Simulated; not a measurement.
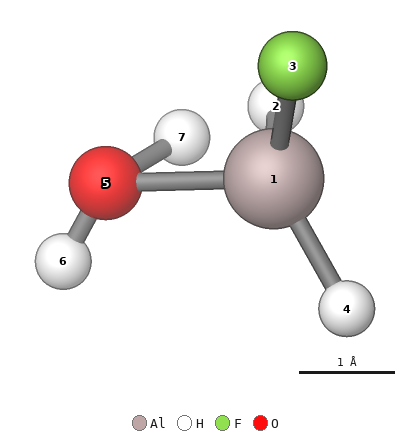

Fig. 1: The input geometry (ball-and-stick view, seen at a tilt; atoms are numbered from 1 in the order of the input). Sticks mark near contacts.

# Molecular dynamics of AlH4OF (part 1 of 3)

System: AlH4OF.
Method: RKS B3LYP-D4/cc-pVDZ.

It belongs to a series of runs on one base structure; here: dynamics from the highest image of the converged band. Figures and captions count atoms from 1; the log counts them from 0 in places.

**Input file**
```yaml
crystal:
  periodic: [false, false, false]
  atoms:
    - { symbol: Al, position_ang: [0.010635, -0.222287, -0.080143] }
    - { symbol: H, position_ang: [0.036366, -0.09025, 1.703251] }
    - { symbol: F, position_ang: [1.485388, 0.318415, -0.708136] }
    - { symbol: H, position_ang: [-1.352138, 0.191285, -0.747225] }
    - { symbol: O, position_ang: [0.142209, -1.97632, 0.593929] }
    - { symbol: H, position_ang: [-0.576903, -2.623385, 0.517704] }
    - { symbol: H, position_ang: [0.038242, -1.122557, 1.509621] }
basis:
  gaussian: { orbitals: cc-pVDZ }
hamiltonian:
  xc: b3lyp
  dispersion: d4
md:
  timestep: 0.5
  n_steps: 200
  ensemble: nve
  temperature: 300.0
  initial_velocities: maxwell_boltzmann
  seed: 9054
```

Machine: 1 thread of Arm Neoverse V1, 24 GiB of memory available, shared host.

Run as:
```bash
dft run input.yaml --threads 1 --pin off --max-ram 2048MiB --backend cpu --events-out ev --progress --plain --runs-dir out
```

**The program's output**
```
Engine: dft, aarch64-unknown-linux-gnu
Functional definition: B3LYP
  parameter a0 = 0.2
  parameter ax = 0.72
  parameter ac = 0.81
  exchange = (1 - a0 - ax)*slater_x + ax*b88_x + a0*exact_x
  correlation = (1 - ac)*vwn_rpa_c + ac*lyp_c
695 factors; integrals over basis functions are off by at most 4.9e-4 eV
mean field evaluation 1: about -11422.6376 eV, gradient 5.8e1 eV
mean field evaluation 2: about -11408.4087 eV, gradient 1.1e2 eV
mean field evaluation 4: about -11428.1859 eV, gradient 1.7e0 eV
mean field evaluation 8: about -11428.2059 eV, gradient 2.4e-2 eV
mean field -11428.20592214 eV, -419.9788213223 hartree, gradient 6.1e-5 eV, S^2 0.000000; 0 other end points of the search recorded, 0 dependent functions left out
the calculation of the forces begins
reference -11428.20616009 eV, -419.9788300668 hartree; 17, 17 occupied and 49, 49 virtual orbitals, 695 factors
md step     0: t =     0.00 fs  T =   300.0 K  F+E_penalty+E_count = -11428.33717181 eV  E_kin = 0.193890 eV  conserved = -11428.14328181 eV  (21 SCF iters)
these checks for a lower state are left out or cut short: starts, cluster_reference, orbital_swaps, neighbouring_geometries, increment
695 factors; integrals over basis functions are off by at most 4.9e-4 eV
mean field evaluation 16: about -11428.1978 eV, gradient 1.3e-1 eV
mean field -11428.19780051 eV, -419.9785228579 hartree, gradient 1.0e-5 eV, S^2 0.000000; 0 other end points of the search recorded, 0 dependent functions left out
the calculation of the forces begins
reference -11428.19803825 eV, -419.9785315948 hartree; 17, 17 occupied and 49, 49 virtual orbitals, 695 factors
md step     1: t =     0.50 fs  T =   287.7 K  F+E_penalty+E_count = -11428.32912750 eV  E_kin = 0.185949 eV  conserved = -11428.14317825 eV  (28 SCF iters, 3 dispersion substeps)
[... from here on the SCF iterations and repeated set-up lines of each step are left out, up to the last step ...]
md step     2: t =     1.00 fs  T =   254.9 K  F+E_penalty+E_count = -11428.30737871 eV  E_kin = 0.164720 eV  conserved = -11428.14265857 eV  (28 SCF iters, 3 dispersion substeps)
md step     3: t =     1.50 fs  T =   214.0 K  F+E_penalty+E_count = -11428.28027993 eV  E_kin = 0.138316 eV  conserved = -11428.14196440 eV  (28 SCF iters, 3 dispersion substeps)
md step     4: t =     2.00 fs  T =   181.1 K  F+E_penalty+E_count = -11428.25856569 eV  E_kin = 0.117034 eV  conserved = -11428.14153215 eV  (28 SCF iters, 3 dispersion substeps)
md step     5: t =     2.50 fs  T =   165.9 K  F+E_penalty+E_count = -11428.24885628 eV  E_kin = 0.107220 eV  conserved = -11428.14163591 eV  (22 SCF iters, 3 dispersion substeps)
md step     6: t =     3.00 fs  T =   166.4 K  F+E_penalty+E_count = -11428.24966597 eV  E_kin = 0.107542 eV  conserved = -11428.14212435 eV  (28 SCF iters, 3 dispersion substeps)
md step     7: t =     3.50 fs  T =   171.7 K  F+E_penalty+E_count = -11428.25357750 eV  E_kin = 0.110991 eV  conserved = -11428.14258683 eV  (27 SCF iters, 3 dispersion substeps)
md step     8: t =     4.00 fs  T =   171.1 K  F+E_penalty+E_count = -11428.25328497 eV  E_kin = 0.110556 eV  conserved = -11428.14272911 eV  (27 SCF iters, 3 dispersion substeps)
md step     9: t =     4.50 fs  T =   160.3 K  F+E_penalty+E_count = -11428.24615690 eV  E_kin = 0.103619 eV  conserved = -11428.14253777 eV  (28 SCF iters, 3 dispersion substeps)
md step    10: t =     5.00 fs  T =   143.2 K  F+E_penalty+E_count = -11428.23471799 eV  E_kin = 0.092539 eV  conserved = -11428.14217887 eV  (28 SCF iters, 3 dispersion substeps)
md step    11: t =     5.50 fs  T =   127.6 K  F+E_penalty+E_count = -11428.22428449 eV  E_kin = 0.082446 eV  conserved = -11428.14183855 eV  (28 SCF iters, 3 dispersion substeps)
md step    12: t =     6.00 fs  T =   121.4 K  F+E_penalty+E_count = -11428.22007994 eV  E_kin = 0.078439 eV  conserved = -11428.14164104 eV  (28 SCF iters, 3 dispersion substeps)
md step    13: t =     6.50 fs  T =   129.3 K  F+E_penalty+E_count = -11428.22518531 eV  E_kin = 0.083544 eV  conserved = -11428.14164083 eV  (22 SCF iters, 3 dispersion substeps)
md step    14: t =     7.00 fs  T =   151.2 K  F+E_penalty+E_count = -11428.23957715 eV  E_kin = 0.097737 eV  conserved = -11428.14183997 eV  (28 SCF iters, 3 dispersion substeps)
md step    15: t =     7.50 fs  T =   182.4 K  F+E_penalty+E_count = -11428.26006189 eV  E_kin = 0.117865 eV  conserved = -11428.14219670 eV  (24 SCF iters, 3 dispersion substeps)
md step    16: t =     8.00 fs  T =   214.1 K  F+E_penalty+E_count = -11428.28098338 eV  E_kin = 0.138365 eV  conserved = -11428.14261875 eV  (28 SCF iters, 3 dispersion substeps)
md step    17: t =     8.50 fs  T =   236.5 K  F+E_penalty+E_count = -11428.29578776 eV  E_kin = 0.152836 eV  conserved = -11428.14295182 eV  (28 SCF iters, 3 dispersion substeps)
md step    18: t =     9.00 fs  T =   242.2 K  F+E_penalty+E_count = -11428.29952661 eV  E_kin = 0.156524 eV  conserved = -11428.14300244 eV  (27 SCF iters, 3 dispersion substeps)
md step    19: t =     9.50 fs  T =   230.8 K  F+E_penalty+E_count = -11428.29181038 eV  E_kin = 0.149170 eV  conserved = -11428.14264024 eV  (27 SCF iters, 3 dispersion substeps)
md step    20: t =    10.00 fs  T =   211.4 K  F+E_penalty+E_count = -11428.27859174 eV  E_kin = 0.136636 eV  conserved = -11428.14195600 eV  (27 SCF iters, 3 dispersion substeps)
md step    21: t =    10.50 fs  T =   199.9 K  F+E_penalty+E_count = -11428.27053041 eV  E_kin = 0.129218 eV  conserved = -11428.14131267 eV  (27 SCF iters, 3 dispersion substeps)
md step    22: t =    11.00 fs  T =   211.0 K  F+E_penalty+E_count = -11428.27745694 eV  E_kin = 0.136341 eV  conserved = -11428.14111625 eV  (27 SCF iters, 3 dispersion substeps)
md step    23: t =    11.50 fs  T =   249.1 K  F+E_penalty+E_count = -11428.30242047 eV  E_kin = 0.160967 eV  conserved = -11428.14145371 eV  (27 SCF iters, 3 dispersion substeps)
md step    24: t =    12.00 fs  T =   307.0 K  F+E_penalty+E_count = -11428.34042501 eV  E_kin = 0.198398 eV  conserved = -11428.14202682 eV  (27 SCF iters, 3 dispersion substeps)
md step    25: t =    12.50 fs  T =   371.8 K  F+E_penalty+E_count = -11428.38277227 eV  E_kin = 0.240301 eV  conserved = -11428.14247137 eV  (27 SCF iters, 3 dispersion substeps)
md step    26: t =    13.00 fs  T =   433.1 K  F+E_penalty+E_count = -11428.42256396 eV  E_kin = 0.279901 eV  conserved = -11428.14266329 eV  (27 SCF iters, 3 dispersion substeps)
md step    27: t =    13.50 fs  T =   486.1 K  F+E_penalty+E_count = -11428.45688195 eV  E_kin = 0.314152 eV  conserved = -11428.14272964 eV  (27 SCF iters, 3 dispersion substeps)
md step    28: t =    14.00 fs  T =   529.8 K  F+E_penalty+E_count = -11428.48523773 eV  E_kin = 0.342378 eV  conserved = -11428.14285998 eV  (27 SCF iters, 3 dispersion substeps)
md step    29: t =    14.50 fs  T =   562.9 K  F+E_penalty+E_count = -11428.50692403 eV  E_kin = 0.363814 eV  conserved = -11428.14310982 eV  (27 SCF iters, 3 dispersion substeps)
md step    30: t =    15.00 fs  T =   583.2 K  F+E_penalty+E_count = -11428.52018975 eV  E_kin = 0.376891 eV  conserved = -11428.14329910 eV  (27 SCF iters, 3 dispersion substeps)
md step    31: t =    15.50 fs  T =   590.4 K  F+E_penalty+E_count = -11428.52468320 eV  E_kin = 0.381583 eV  conserved = -11428.14310035 eV  (27 SCF iters, 3 dispersion substeps)
md step    32: t =    16.00 fs  T =   593.0 K  F+E_penalty+E_count = -11428.52567988 eV  E_kin = 0.383279 eV  conserved = -11428.14240124 eV  (27 SCF iters, 3 dispersion substeps)
md step    33: t =    16.50 fs  T =   608.3 K  F+E_penalty+E_count = -11428.53487536 eV  E_kin = 0.393175 eV  conserved = -11428.14170060 eV  (23 SCF iters, 3 dispersion substeps)
md step    34: t =    17.00 fs  T =   651.3 K  F+E_penalty+E_count = -11428.56277636 eV  E_kin = 0.420934 eV  conserved = -11428.14184205 eV  (27 SCF iters, 3 dispersion substeps)
md step    35: t =    17.50 fs  T =   718.1 K  F+E_penalty+E_count = -11428.60710481 eV  E_kin = 0.464101 eV  conserved = -11428.14300380 eV  (27 SCF iters, 3 dispersion substeps)
md step    36: t =    18.00 fs  T =   783.8 K  F+E_penalty+E_count = -11428.65086971 eV  E_kin = 0.506581 eV  conserved = -11428.14428861 eV  (27 SCF iters, 3 dispersion substeps)
md step    37: t =    18.50 fs  T =   820.9 K  F+E_penalty+E_count = -11428.67519279 eV  E_kin = 0.530519 eV  conserved = -11428.14467371 eV  (26 SCF iters, 3 dispersion substeps)
md step    38: t =    19.00 fs  T =   820.0 K  F+E_penalty+E_count = -11428.67396407 eV  E_kin = 0.529938 eV  conserved = -11428.14402641 eV  (26 SCF iters, 3 dispersion substeps)
md step    39: t =    19.50 fs  T =   794.0 K  F+E_penalty+E_count = -11428.65615952 eV  E_kin = 0.513145 eV  conserved = -11428.14301430 eV  (27 SCF iters, 3 dispersion substeps)
md step    40: t =    20.00 fs  T =   764.7 K  F+E_penalty+E_count = -11428.63654332 eV  E_kin = 0.494227 eV  conserved = -11428.14231638 eV  (26 SCF iters, 3 dispersion substeps)
md step    41: t =    20.50 fs  T =   748.3 K  F+E_penalty+E_count = -11428.62573419 eV  E_kin = 0.483648 eV  conserved = -11428.14208661 eV  (26 SCF iters, 3 dispersion substeps)
md step    42: t =    21.00 fs  T =   751.1 K  F+E_penalty+E_count = -11428.62754134 eV  E_kin = 0.485468 eV  conserved = -11428.14207350 eV  (27 SCF iters, 3 dispersion substeps)
md step    43: t =    21.50 fs  T =   774.0 K  F+E_penalty+E_count = -11428.64227771 eV  E_kin = 0.500234 eV  conserved = -11428.14204402 eV  (27 SCF iters, 3 dispersion substeps)
md step    44: t =    22.00 fs  T =   817.2 K  F+E_penalty+E_count = -11428.67014447 eV  E_kin = 0.528139 eV  conserved = -11428.14200533 eV  (27 SCF iters, 3 dispersion substeps)
md step    45: t =    22.50 fs  T =   880.6 K  F+E_penalty+E_count = -11428.71129441 eV  E_kin = 0.569163 eV  conserved = -11428.14213095 eV  (27 SCF iters, 3 dispersion substeps)
md step    46: t =    23.00 fs  T =   960.6 K  F+E_penalty+E_count = -11428.76341674 eV  E_kin = 0.620833 eV  conserved = -11428.14258388 eV  (27 SCF iters, 3 dispersion substeps)
md step    47: t =    23.50 fs  T =  1046.1 K  F+E_penalty+E_count = -11428.81946258 eV  E_kin = 0.676100 eV  conserved = -11428.14336263 eV  (26 SCF iters, 3 dispersion substeps)
md step    48: t =    24.00 fs  T =  1119.8 K  F+E_penalty+E_count = -11428.86792054 eV  E_kin = 0.723728 eV  conserved = -11428.14419262 eV  (26 SCF iters, 3 dispersion substeps)
md step    49: t =    24.50 fs  T =  1164.6 K  F+E_penalty+E_count = -11428.89721838 eV  E_kin = 0.752688 eV  conserved = -11428.14453030 eV  (26 SCF iters, 3 dispersion substeps)
md step    50: t =    25.00 fs  T =  1175.7 K  F+E_penalty+E_count = -11428.90376627 eV  E_kin = 0.759876 eV  conserved = -11428.14389020 eV  (26 SCF iters, 3 dispersion substeps)
md step    51: t =    25.50 fs  T =  1169.4 K  F+E_penalty+E_count = -11428.89832803 eV  E_kin = 0.755794 eV  conserved = -11428.14253447 eV  (23 SCF iters, 3 dispersion substeps)
md step    52: t =    26.00 fs  T =  1175.0 K  F+E_penalty+E_count = -11428.90112669 eV  E_kin = 0.759406 eV  conserved = -11428.14172085 eV  (27 SCF iters, 3 dispersion substeps)
md step    53: t =    26.50 fs  T =  1208.7 K  F+E_penalty+E_count = -11428.92365220 eV  E_kin = 0.781177 eV  conserved = -11428.14247534 eV  (26 SCF iters, 3 dispersion substeps)
md step    54: t =    27.00 fs  T =  1254.3 K  F+E_penalty+E_count = -11428.95477051 eV  E_kin = 0.810639 eV  conserved = -11428.14413147 eV  (26 SCF iters, 3 dispersion substeps)
md step    55: t =    27.50 fs  T =  1276.8 K  F+E_penalty+E_count = -11428.97027036 eV  E_kin = 0.825218 eV  conserved = -11428.14505241 eV  (25 SCF iters, 3 dispersion substeps)
md step    56: t =    28.00 fs  T =  1255.4 K  F+E_penalty+E_count = -11428.95593239 eV  E_kin = 0.811372 eV  conserved = -11428.14456001 eV  (26 SCF iters, 3 dispersion substeps)
md step    57: t =    28.50 fs  T =  1198.3 K  F+E_penalty+E_count = -11428.91784266 eV  E_kin = 0.774471 eV  conserved = -11428.14337143 eV  (27 SCF iters, 3 dispersion substeps)
md step    58: t =    29.00 fs  T =  1130.2 K  F+E_penalty+E_count = -11428.87294549 eV  E_kin = 0.730463 eV  conserved = -11428.14248250 eV  (27 SCF iters, 3 dispersion substeps)
md step    59: t =    29.50 fs  T =  1071.6 K  F+E_penalty+E_count = -11428.83475689 eV  E_kin = 0.692562 eV  conserved = -11428.14219478 eV  (26 SCF iters, 3 dispersion substeps)
md step    60: t =    30.00 fs  T =  1030.7 K  F+E_penalty+E_count = -11428.80830154 eV  E_kin = 0.666111 eV  conserved = -11428.14219083 eV  (26 SCF iters, 3 dispersion substeps)
md step    61: t =    30.50 fs  T =  1008.7 K  F+E_penalty+E_count = -11428.79404597 eV  E_kin = 0.651903 eV  conserved = -11428.14214281 eV  (27 SCF iters, 3 dispersion substeps)
md step    62: t =    31.00 fs  T =  1006.5 K  F+E_penalty+E_count = -11428.79256187 eV  E_kin = 0.650529 eV  conserved = -11428.14203252 eV  (27 SCF iters, 3 dispersion substeps)
md step    63: t =    31.50 fs  T =  1025.8 K  F+E_penalty+E_count = -11428.80502647 eV  E_kin = 0.662979 eV  conserved = -11428.14204749 eV  (27 SCF iters, 3 dispersion substeps)
md step    64: t =    32.00 fs  T =  1065.0 K  F+E_penalty+E_count = -11428.83067157 eV  E_kin = 0.688318 eV  conserved = -11428.14235309 eV  (27 SCF iters, 3 dispersion substeps)
md step    65: t =    32.50 fs  T =  1116.4 K  F+E_penalty+E_count = -11428.86447109 eV  E_kin = 0.721542 eV  conserved = -11428.14292908 eV  (27 SCF iters, 3 dispersion substeps)
md step    66: t =    33.00 fs  T =  1166.8 K  F+E_penalty+E_count = -11428.89759640 eV  E_kin = 0.754091 eV  conserved = -11428.14350556 eV  (27 SCF iters, 3 dispersion substeps)
md step    67: t =    33.50 fs  T =  1203.6 K  F+E_penalty+E_count = -11428.92154806 eV  E_kin = 0.777888 eV  conserved = -11428.14366005 eV  (26 SCF iters, 3 dispersion substeps)
md step    68: t =    34.00 fs  T =  1223.9 K  F+E_penalty+E_count = -11428.93422139 eV  E_kin = 0.791032 eV  conserved = -11428.14318925 eV  (26 SCF iters, 3 dispersion substeps)
md step    69: t =    34.50 fs  T =  1237.5 K  F+E_penalty+E_count = -11428.94235949 eV  E_kin = 0.799805 eV  conserved = -11428.14255434 eV  (24 SCF iters, 3 dispersion substeps)
md step    70: t =    35.00 fs  T =  1256.4 K  F+E_penalty+E_count = -11428.95465977 eV  E_kin = 0.812020 eV  conserved = -11428.14263998 eV  (26 SCF iters, 3 dispersion substeps)
md step    71: t =    35.50 fs  T =  1278.2 K  F+E_penalty+E_count = -11428.96971868 eV  E_kin = 0.826088 eV  conserved = -11428.14363103 eV  (26 SCF iters, 3 dispersion substeps)
md step    72: t =    36.00 fs  T =  1283.4 K  F+E_penalty+E_count = -11428.97397935 eV  E_kin = 0.829441 eV  conserved = -11428.14453868 eV  (26 SCF iters, 3 dispersion substeps)
md step    73: t =    36.50 fs  T =  1254.8 K  F+E_penalty+E_count = -11428.95535989 eV  E_kin = 0.810960 eV  conserved = -11428.14440001 eV  (27 SCF iters, 3 dispersion substeps)
md step    74: t =    37.00 fs  T =  1195.8 K  F+E_penalty+E_count = -11428.91634737 eV  E_kin = 0.772869 eV  conserved = -11428.14347803 eV  (27 SCF iters, 3 dispersion substeps)
md step    75: t =    37.50 fs  T =  1125.8 K  F+E_penalty+E_count = -11428.87040802 eV  E_kin = 0.727631 eV  conserved = -11428.14277716 eV  (26 SCF iters, 3 dispersion substeps)
md step    76: t =    38.00 fs  T =  1060.3 K  F+E_penalty+E_count = -11428.82803791 eV  E_kin = 0.685290 eV  conserved = -11428.14274808 eV  (27 SCF iters, 3 dispersion substeps)
md step    77: t =    38.50 fs  T =  1001.3 K  F+E_penalty+E_count = -11428.79011564 eV  E_kin = 0.647140 eV  conserved = -11428.14297533 eV  (27 SCF iters, 3 dispersion substeps)
md step    78: t =    39.00 fs  T =   944.5 K  F+E_penalty+E_count = -11428.75338808 eV  E_kin = 0.610459 eV  conserved = -11428.14292949 eV  (27 SCF iters, 3 dispersion substeps)
md step    79: t =    39.50 fs  T =   890.6 K  F+E_penalty+E_count = -11428.71812782 eV  E_kin = 0.575587 eV  conserved = -11428.14254062 eV  (27 SCF iters, 3 dispersion substeps)
md step    80: t =    40.00 fs  T =   847.1 K  F+E_penalty+E_count = -11428.68955388 eV  E_kin = 0.547450 eV  conserved = -11428.14210386 eV  (27 SCF iters, 3 dispersion substeps)
md step    81: t =    40.50 fs  T =   822.8 K  F+E_penalty+E_count = -11428.67375213 eV  E_kin = 0.531802 eV  conserved = -11428.14195052 eV  (27 SCF iters, 3 dispersion substeps)
md step    82: t =    41.00 fs  T =   820.9 K  F+E_penalty+E_count = -11428.67276099 eV  E_kin = 0.530520 eV  conserved = -11428.14224065 eV  (27 SCF iters, 3 dispersion substeps)
md step    83: t =    41.50 fs  T =   834.4 K  F+E_penalty+E_count = -11428.68216260 eV  E_kin = 0.539278 eV  conserved = -11428.14288471 eV  (27 SCF iters, 3 dispersion substeps)
md step    84: t =    42.00 fs  T =   849.5 K  F+E_penalty+E_count = -11428.69255017 eV  E_kin = 0.549016 eV  conserved = -11428.14353441 eV  (26 SCF iters, 3 dispersion substeps)
md step    85: t =    42.50 fs  T =   852.8 K  F+E_penalty+E_count = -11428.69488114 eV  E_kin = 0.551172 eV  conserved = -11428.14370951 eV  (26 SCF iters, 3 dispersion substeps)
md step    86: t =    43.00 fs  T =   842.1 K  F+E_penalty+E_count = -11428.68742901 eV  E_kin = 0.544241 eV  conserved = -11428.14318820 eV  (27 SCF iters, 3 dispersion substeps)
md step    87: t =    43.50 fs  T =   829.3 K  F+E_penalty+E_count = -11428.67841669 eV  E_kin = 0.535963 eV  conserved = -11428.14245362 eV  (23 SCF iters, 3 dispersion substeps)
md step    88: t =    44.00 fs  T =   829.5 K  F+E_penalty+E_count = -11428.67852052 eV  E_kin = 0.536089 eV  conserved = -11428.14243134 eV  (27 SCF iters, 3 dispersion substeps)
md step    89: t =    44.50 fs  T =   842.5 K  F+E_penalty+E_count = -11428.68784519 eV  E_kin = 0.544503 eV  conserved = -11428.14334265 eV  (27 SCF iters, 3 dispersion substeps)
md step    90: t =    45.00 fs  T =   849.3 K  F+E_penalty+E_count = -11428.69314212 eV  E_kin = 0.548914 eV  conserved = -11428.14422841 eV  (27 SCF iters, 3 dispersion substeps)
md step    91: t =    45.50 fs  T =   830.9 K  F+E_penalty+E_count = -11428.68116825 eV  E_kin = 0.537017 eV  conserved = -11428.14415079 eV  (27 SCF iters, 3 dispersion substeps)
md step    92: t =    46.00 fs  T =   786.9 K  F+E_penalty+E_count = -11428.65189913 eV  E_kin = 0.508544 eV  conserved = -11428.14335540 eV  (27 SCF iters, 3 dispersion substeps)
md step    93: t =    46.50 fs  T =   731.8 K  F+E_penalty+E_count = -11428.61571484 eV  E_kin = 0.472957 eV  conserved = -11428.14275812 eV  (27 SCF iters, 3 dispersion substeps)
md step    94: t =    47.00 fs  T =   678.1 K  F+E_penalty+E_count = -11428.58097497 eV  E_kin = 0.438248 eV  conserved = -11428.14272712 eV  (26 SCF iters, 3 dispersion substeps)
md step    95: t =    47.50 fs  T =   627.6 K  F+E_penalty+E_count = -11428.54847217 eV  E_kin = 0.405598 eV  conserved = -11428.14287443 eV  (27 SCF iters, 3 dispersion substeps)
md step    96: t =    48.00 fs  T =   577.9 K  F+E_penalty+E_count = -11428.51629740 eV  E_kin = 0.373523 eV  conserved = -11428.14277449 eV  (27 SCF iters, 3 dispersion substeps)
md step    97: t =    48.50 fs  T =   531.3 K  F+E_penalty+E_count = -11428.48578662 eV  E_kin = 0.343365 eV  conserved = -11428.14242119 eV  (27 SCF iters, 3 dispersion substeps)
md step    98: t =    49.00 fs  T =   494.8 K  F+E_penalty+E_count = -11428.46186792 eV  E_kin = 0.319782 eV  conserved = -11428.14208567 eV  (26 SCF iters, 3 dispersion substeps)
md step    99: t =    49.50 fs  T =   475.4 K  F+E_penalty+E_count = -11428.44928932 eV  E_kin = 0.307272 eV  conserved = -11428.14201747 eV  (27 SCF iters, 3 dispersion substeps)
md step   100: t =    50.00 fs  T =   474.5 K  F+E_penalty+E_count = -11428.44897650 eV  E_kin = 0.306701 eV  conserved = -11428.14227555 eV  (27 SCF iters, 3 dispersion substeps)
md step   101: t =    50.50 fs  T =   486.6 K  F+E_penalty+E_count = -11428.45719837 eV  E_kin = 0.314511 eV  conserved = -11428.14268786 eV  (26 SCF iters, 3 dispersion substeps)
md step   102: t =    51.00 fs  T =   503.3 K  F+E_penalty+E_count = -11428.46820981 eV  E_kin = 0.325291 eV  conserved = -11428.14291840 eV  (27 SCF iters, 3 dispersion substeps)
```

Timing: the B3LYP-D4/cc-pVDZ dynamics run behind this (7 atoms in its input) needed 6.6 min (wall time) on one thread of Arm Neoverse V1. The machine was shared with other jobs. The program was a development build.
